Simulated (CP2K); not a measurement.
# CH8BN (SMILES [BH3-][NH2+]C) at PM6

Aim: the vertical ionisation energy of CH8BN at PM6, from 2 runs. 

The calculation is run with CP2K 2026.2.

6 further runs of the same task are left out: 4 that didn't finish, 2 set aside as unsound or not needed.

**1. The system as given**

CH8BN: 11 atoms, total charge 0, spin state singlet. As SMILES, `[BH3-][NH2+]C`. Geometry: relaxed at PBE0-D4/def2-TZVP.

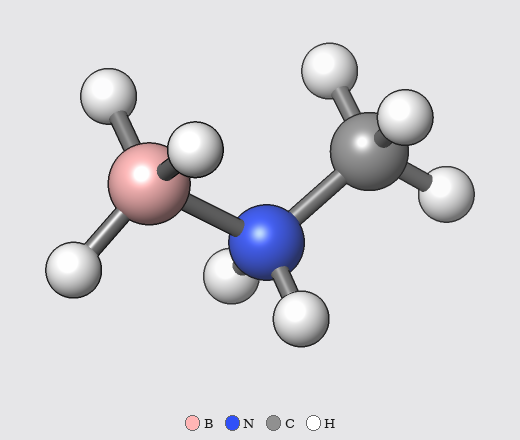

Viewed from a chosen angle; boron pink, nitrogen blue, carbon grey, hydrogen white.

**2. A single-point energy at PM6**

job.inp

```
&GLOBAL
 PROJECT_NAME job
 RUN_TYPE ENERGY
 PRINT_LEVEL MEDIUM
&END GLOBAL
&FORCE_EVAL
 METHOD QS
 &DFT
  CHARGE 0
  MULTIPLICITY 1
  ! Quickstep
  &QS
   METHOD PM6
   EPS_DEFAULT 1.0E-10
   &SE
    &COULOMB
     CUTOFF [angstrom] 50
     RC_RANGE [angstrom] 0
    &END COULOMB
    &EXCHANGE
     CUTOFF [angstrom] 50
     RC_RANGE [angstrom] 0
    &END EXCHANGE
   &END SE
  &END QS
  ! no periodic images
  &POISSON
   PERIODIC NONE
   POISSON_SOLVER ANALYTIC
  &END POISSON
  ! SCF settings
  &SCF
   SCF_GUESS ATOMIC
   EPS_SCF 1.0E-06
   MAX_SCF 80
   ADDED_MOS 2
   &DIAGONALIZATION
    ALGORITHM STANDARD
   &END DIAGONALIZATION
   &MIXING
    METHOD DIRECT_P_MIXING
    ALPHA 0.4
   &END MIXING
  &END SCF
  ! extra output
  &PRINT
   &MOMENTS
    PERIODIC F
    REFERENCE COM
    MAX_MOMENT 1
   &END MOMENTS
   &MO ON
    ENERGIES T
    OCCUPATION_NUMBERS T
    NDIGITS 6
    &EACH
     QS_SCF 0
    &END EACH
    ADD_LAST NUMERIC
   &END MO
   &HIRSHFELD OFF
   &END HIRSHFELD
  &END PRINT
 &END DFT
 &SUBSYS
  &CELL
   ABC [angstrom] 11.6 11.4 10.2
   PERIODIC NONE
  &END CELL
  &COORD
   B     -0.828400     1.032000    -0.205100
   N     -0.349500    -0.497500     0.070800
   C      1.107800    -0.661100     0.155200
   H     -2.040900     0.991000    -0.245400
   H     -0.325100     1.341700    -1.265700
   H     -0.402900     1.677500     0.731200
   H     -0.783500    -0.815200     0.932300
   H     -0.721000    -1.084700    -0.669900
   H      1.475700    -0.024100     0.957600
   H      1.543500    -0.317100    -0.781300
   H      1.389800    -1.699400     0.341100
  &END COORD
  &TOPOLOGY
   &CENTER_COORDINATES
   &END CENTER_COORDINATES
  &END TOPOLOGY
 &END SUBSYS
&END FORCE_EVAL
```

Started as:

```console
$ OMP_NUM_THREADS=1 cp2k.psmp -i job.inp -o job.out
```

Standard output:

```text
CP2K| version string:                                       CP2K version 2026.2
[...]
 GLOBAL| Method name                                                        CP2K
[...]
 GLOBAL| Run type                                                         ENERGY
[...]
                             - Atoms:                                         11
[...]
                             - Spherical basis functions:                     20
[...]
 Number of electrons:                                                         20
[...]
     1 P_Mix/Diag. 0.40E+00    0.0     0.80224533       -11.1836755014 -1.12E+01
[...]
    16 DIIS/Diag.  0.43E-07    0.0     0.00000009       -17.1513164375 -2.76E-12
  *** SCF run converged in    16 steps ***
  Core-core repulsion energy [eV]:                           1142.11530275303267
  Core Hamiltonian energy [eV]:                              -713.64190286809810
  Two-electron integral energy [eV]:                        -1790.36891022346549
  Electronic energy [eV]:                                   -1608.82635797983085
  Total energy [eV]:                                         -466.71105522679812
  Atomic reference energy [eV]:                               465.93536659678944
  Heat of formation [kcal/mol]:                               -17.88780617222259
[...]
 SE_DIPOLE| Moment [Debye]         -2.13445585       5.42853258      -0.99608309
 SE_DIPOLE| Derivative [a.u.]       0.00000000       0.00000000       0.00000000
 ENERGY| Total FORCE_EVAL ( QS ) energy [hartree]            -17.151316437526532
[...]
```

Run time: 0.2 s. Hardware: 1 thread of Arm Neoverse V2, shared host.

**3. The doublet cation at the same level**

mol.inp

```
&GLOBAL
    PROJECT_NAME mol
    RUN_TYPE ENERGY
    PRINT_LEVEL MEDIUM
&END GLOBAL
&FORCE_EVAL
    METHOD QUICKSTEP
    &DFT
        CHARGE 1
        MULTIPLICITY 2
        LSD T
        &QS
            METHOD PM6
            EPS_DEFAULT 1.0E-10
            &SE
                &COULOMB
                    CUTOFF [angstrom] 50
                    RC_RANGE [angstrom] 0
                &END COULOMB
                &EXCHANGE
                    CUTOFF [angstrom] 50
                    RC_RANGE [angstrom] 0
                &END EXCHANGE
            &END SE
        &END QS
        &POISSON
            PERIODIC NONE
            POISSON_SOLVER ANALYTIC
        &END POISSON
        &SCF
            SCF_GUESS ATOMIC
            EPS_SCF 1.0E-06
            MAX_SCF 80
            ADDED_MOS 2
            &DIAGONALIZATION
                ALGORITHM STANDARD
            &END DIAGONALIZATION
            &MIXING
                METHOD DIRECT_P_MIXING
                ALPHA 0.4
            &END MIXING
        &END SCF
        &PRINT
            &MOMENTS
                PERIODIC F
                REFERENCE COM
                MAX_MOMENT 1
            &END MOMENTS
            &MO ON
                ENERGIES T
                OCCUPATION_NUMBERS T
                NDIGITS 6
                &EACH
                    QS_SCF 0
                &END EACH
                ADD_LAST NUMERIC
            &END MO
            &HIRSHFELD OFF
            &END HIRSHFELD
        &END PRINT
    &END DFT
    # atoms, cell and kinds
    &SUBSYS
        &CELL
            ABC 11.6 11.4 10.2
            PERIODIC NONE
        &END CELL
        &COORD
            B     -0.828400     1.032000    -0.205100
            N     -0.349500    -0.497500     0.070800
            C      1.107800    -0.661100     0.155200
            H     -2.040900     0.991000    -0.245400
            H     -0.325100     1.341700    -1.265700
            H     -0.402900     1.677500     0.731200
            H     -0.783500    -0.815200     0.932300
            H     -0.721000    -1.084700    -0.669900
            H      1.475700    -0.024100     0.957600
            H      1.543500    -0.317100    -0.781300
            H      1.389800    -1.699400     0.341100
        &END COORD
        &TOPOLOGY
            &CENTER_COORDINATES
            &END CENTER_COORDINATES
        &END TOPOLOGY
    &END SUBSYS
&END FORCE_EVAL
```

Started as:

```console
$ OMP_NUM_THREADS=1 cp2k.psmp mol.inp > mol.out
```

Standard output:

```text
CP2K| version string:                                       CP2K version 2026.2
[...]
 GLOBAL| Method name                                                        CP2K
[...]
 GLOBAL| Run type                                                         ENERGY
[...]
                             - Atoms:                                         11
[...]
                             - Spherical basis functions:                     20
[...]
 Number of electrons:                                                         10
[...]
     1 P_Mix/Diag. 0.40E+00    0.0     0.39229016       -10.8382775682 -1.08E+01
[...]
    30 DIIS/Diag.  0.72E-06    0.0     0.00000084       -16.7821330263 -2.36E-11
  *** SCF run converged in    30 steps ***
  Core-core repulsion energy [eV]:                           1142.11530275303267
  Core Hamiltonian energy [eV]:                              -697.97646324280993
  Two-electron integral energy [eV]:                        -1801.60780644133706
  Electronic energy [eV]:                                   -1598.78036646347869
  Total energy [eV]:                                         -456.66506371044585
  Atomic reference energy [eV]:                               465.93536659678944
  Heat of formation [kcal/mol]:                               213.77828006433140
[...]
 SE_DIPOLE| Moment [Debye]          2.43941439       0.62509413      -0.00272787
 SE_DIPOLE| Derivative [a.u.]       0.00000000       0.00000000       0.00000000
 ENERGY| Total FORCE_EVAL ( QS ) energy [hartree]            -16.782133026300212
[...]
```

It took 0.24 s on 1 thread of Arm Neoverse V2, shared host.

**4. Outcome**

At PM6:

| quantity | value |
| --- | --- |
| singlet CH8BN: total energy | -17.15132 Eh |
| singlet CH8BN: dipole moment | 5.92 D |
| singlet CH8BN: HOMO energy | -10.22 eV |
| singlet CH8BN: LUMO energy | 1.36 eV |
| singlet CH8BN: HOMO–LUMO gap | 11.59 eV |
| singlet CH8BN: heat of formation | -17.9 kcal/mol |
| doublet cation: total energy | -16.78213 Eh |
| doublet cation: HOMO energy (highest over α and β) | -16.47 eV |
| doublet cation: LUMO energy (lowest over α and β) | -9.80 eV |
| doublet cation: heat of formation | 213.8 kcal/mol |
| vertical ionisation energy (to the doublet cation) | 10.046 eV |

The vertical ionisation energy comes to 10.05 eV (232 kcal/mol).
